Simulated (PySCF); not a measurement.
**C4H14OSi3 (SMILES [SiH3][SiH2]O[SiH2]C1CCC1): density, localisation and related maps**

```xyz
22

Si    3.0874    0.9273   -1.0731
Si    2.1591   -1.2263   -1.2407
O     1.4204   -1.6628    0.1829
Si    0.3279   -1.0701    1.2928
C    -1.2802   -0.6169    0.4512
C    -2.3655    0.1307    1.2704
C    -2.6316    1.0232    0.0441
C    -1.2762    0.5812   -0.5367
H     4.0834    0.9881    0.0412
H     2.0198    1.9422   -0.8081
H     3.7749    1.2863   -2.3535
H     1.1719   -1.2498   -2.3678
H     3.2287   -2.2239   -1.5396
H     0.1392   -2.1139    2.3420
H     0.8937    0.1686    1.9215
H    -1.7112   -1.5092   -0.0340
H    -3.2007   -0.4666    1.6653
H    -1.9329    0.7055    2.1066
H    -2.7914    2.0987    0.2157
H    -3.4704    0.6401   -0.5573
H    -0.4774    1.3064   -0.3068
H    -1.2255    0.3491   -1.6112
```

Geometry: PBE0-D3(BJ)/def2-SVP.

Computed with PySCF, PBE0/pcSseg-1, SCF density, gas phase, non-relativistic.

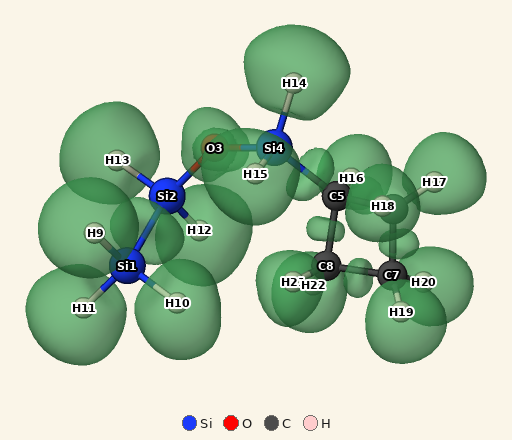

Figure 1. Isosurface of the electron localisation function at 0.8 (green), seen across its widest extent. Only the valence region is drawn (cores and ρ < 0.01 e/Å³ removed).

### Where are the electrons localised?

The ELF exceeds this value in four regions between bonded C–C atoms (shared pairs), one region between bonded C–Si atoms (shared pairs), one region between bonded Si–Si atoms (shared pairs), 14 regions around hydrogen nuclei and one region wrapped around O (its lone pairs, merged into a ring or cap). Along the contacts the grid gives the following. C–C (1.54 Å): the ELF peaks at about 0.95 between the atoms, as expected for localised, covalent bonding. Si–O (1.66 Å): the ELF peaks at about 0.85 between the atoms (a polar covalent bond).

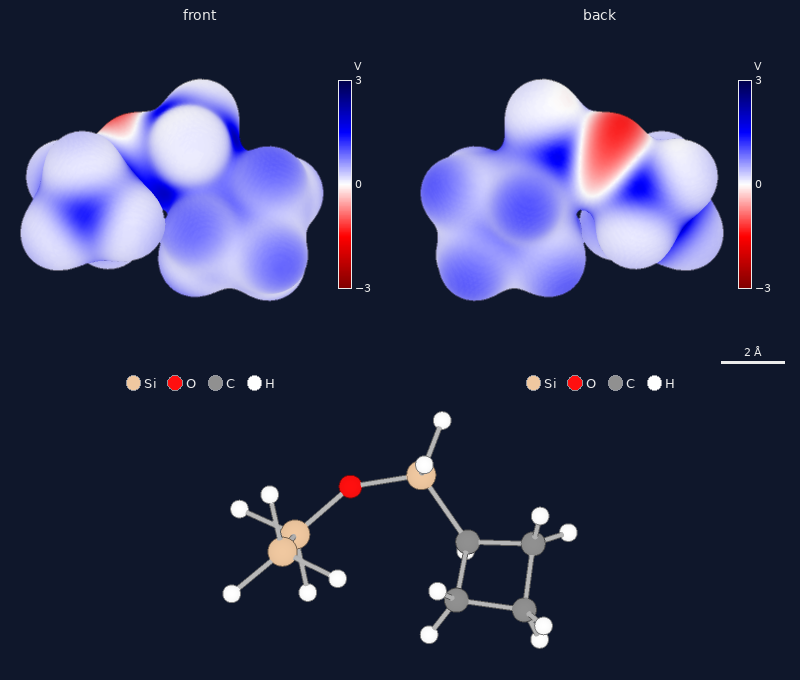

Figure 2. The molecular electrostatic potential painted on the density surface at 0.004 e/bohr³, seen from the front and from behind; red is negative and blue positive. The bare structure is drawn below in the same view.

### Describe the electrostatic potential map.

The most negative region (about −1.2 V, or −28 kcal/mol for a unit charge) lies over O3, the most positive (about +1.9 V, or +44 kcal/mol for a unit charge) over Si2 and Si4. O3 is a likely acceptor of a hydrogen bond.

### How polar is the molecule by this calculation?

Its dipole moment is 1.32 D.

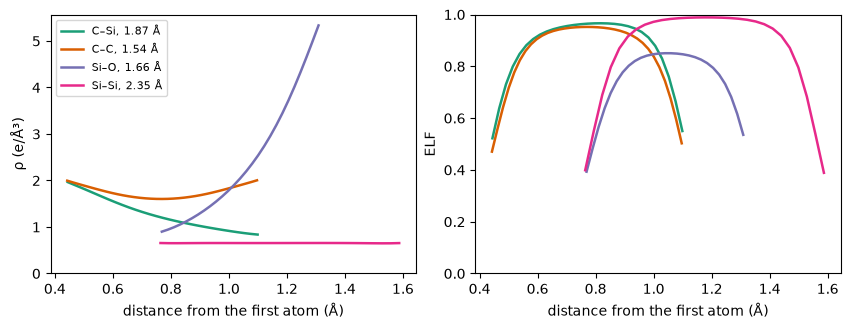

Figure 3. Total electron density and ELF along straight lines between neighbouring atoms. The curves leave out the atomic cores.

### What kind of bonding do the profiles show?

C–Si (1.87 Å): the density is about 0.98 e/Å³ at the midpoint; the ELF peaks at about 0.95 between the atoms, as expected for a shared electron pair.
C–C (1.54 Å): ρ at the midpoint is about 1.6 e/Å³; the ELF peaks at about 0.95 between the atoms, as expected for localised, covalent bonding.
Si–O (1.66 Å): ρ at the midpoint is about 1.1 e/Å³; the ELF peaks at about 0.85 between the atoms (a polar covalent bond).
Si–Si (2.35 Å): ρ is about 0.65 e/Å³ halfway; the ELF peaks at about 1 between the atoms (localised, covalent bonding).

The PBE0/pcSseg-1 NMR shielding run behind this (22 atoms in its input) took 1.7 min of wall time on one thread of Arm Neoverse N1, with a peak memory of 1.1 GiB. The host was shared, so the time is rough.
